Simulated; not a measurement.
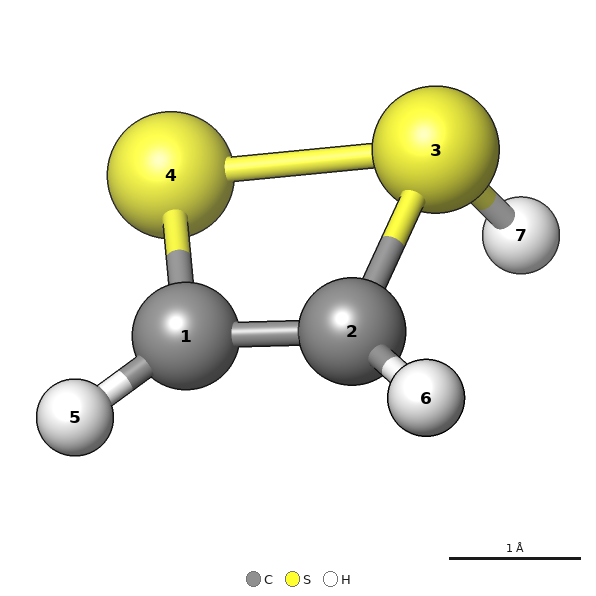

The view is orthographic, and the bar gives the scale. The species has charge +1 and is a spin singlet. Computed geometry: PBE-D4/def2-SVP optimisation. No frequency run is at hand to confirm it as a minimum.

Give an XYZ file in the frame of the picture: x to the right, y up, z towards the viewer, origin at the mean of the atomic positions.

```xyz
7
C2H3S2
C   -0.95  -0.34   0.19
C    0.33  -0.30   0.64
S    0.97   1.09  -0.32
S   -1.06   0.89  -1.09
H   -1.80  -0.96   0.50
H    0.89  -0.81   1.43
H    1.62   0.43  -1.35
```

Time and hardware: the calculation behind this (7 atoms in its input) took 17 s on 2 threads of Arm Neoverse V1. The host was shared, and the program was a development build.
